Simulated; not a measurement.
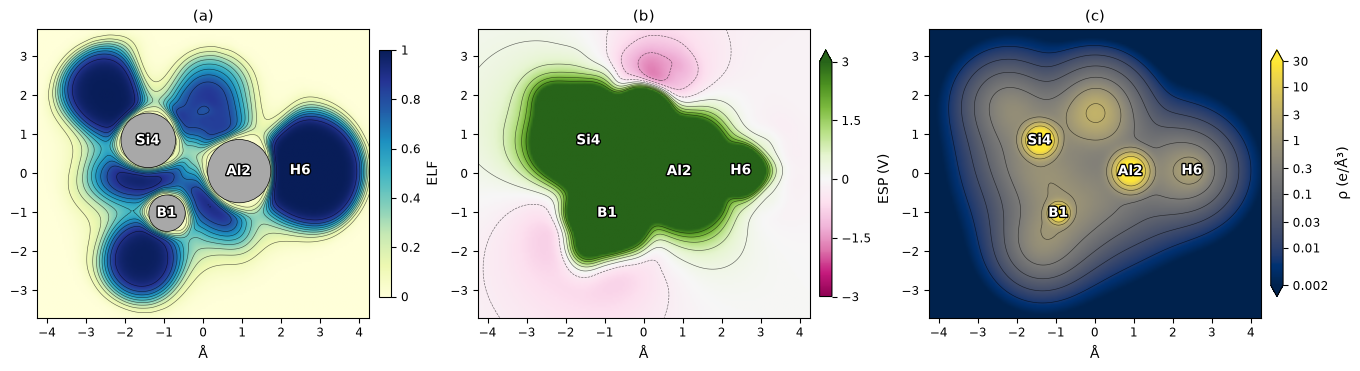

Figure. AlBH₄OSi. (a) electron localisation function; (b) electrostatic potential; (c) total electron density on the plane of atoms B1, Si4 and Al2. Grey discs cover the atomic cores in the ELF map.

Computed with RKS B3LYP/def2-SVP.

```json
{"atom": "B", "x (Å)": "-0.6086", "y (Å)": "0.5099", "z (Å)": "-1.2677"}
{"atom": "Al", "x (Å)": "-0.4029", "y (Å)": "1.2331", "z (Å)": "0.7363"}
{"atom": "O", "x (Å)": "0.4705", "y (Å)": "-0.2854", "z (Å)": "1.1751"}
{"atom": "Si", "x (Å)": "-0.0924", "y (Å)": "-1.0164", "z (Å)": "-0.2090"}
{"atom": "H", "x (Å)": "0.4615", "y (Å)": "1.1275", "z (Å)": "-1.3782"}
{"atom": "H", "x (Å)": "-0.5508", "y (Å)": "2.3945", "z (Å)": "1.7951"}
{"atom": "H", "x (Å)": "-1.3887", "y (Å)": "0.5821", "z (Å)": "-2.1782"}
{"atom": "H", "x (Å)": "-0.3811", "y (Å)": "-2.4673", "z (Å)": "0.0291"}
```

### Interpret the plot.

- The plane passes through B, Al, Si and H nuclei.
- Si–B (1.93 Å): ρ at the midpoint is about 0.79 e/Å³; the ELF peaks at about 0.90 between the atoms (localised, covalent bonding).
- Al–B (2.14 Å): ρ at the midpoint is about 0.49 e/Å³; the ELF peaks at about 0.85 between the atoms: a covalent bond.
- Al–Si (2.46 Å): ρ is about 0.37 e/Å³ halfway, with its minimum of 0.32 e/Å³ about 0.9 Å from Al; the ELF is about 0.30 at the midpoint.
- The ELF also peaks beside O3, away from the bonds: lone-pair regions.
- Outside the dense part of the molecule the potential is most negative (−1.7 V) near O3, which lies off the plane.

The B3LYP/def2-SVP relaxation behind this (8 atoms in its input) took 24 s of wall time on 2 threads of Intel Xeon Platinum 8259CL (Skylake/Cascade Lake), with a peak memory of 0.18 GiB. Launch command: `dft run input.yaml --threads 2 --pin off --max-ram 3072MiB --backend cpu --events-out ev --progress --plain --runs-dir out`. The host was shared, and the program was a development build.
